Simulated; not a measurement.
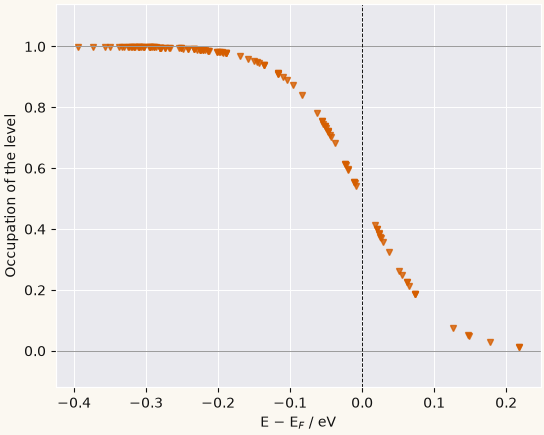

Occupations of the one-electron levels of the k mesh against their energy, from a run on Tm, space group Im-3m (No. 229), 2 atoms in the cell, with the program.

Name the smearing function and its width.

Fermi-Dirac smearing with a width of 0.05 eV. The occupations stay between 0 and 1 and have long exponential tails; the slope at the Fermi level is 1/(4 × width).

Timing: the run behind this (2 atoms in its input) took 25 s (wall time) on one thread of Intel Xeon Platinum 8175M (Skylake/Cascade Lake). The host was shared, and the program was a development build.
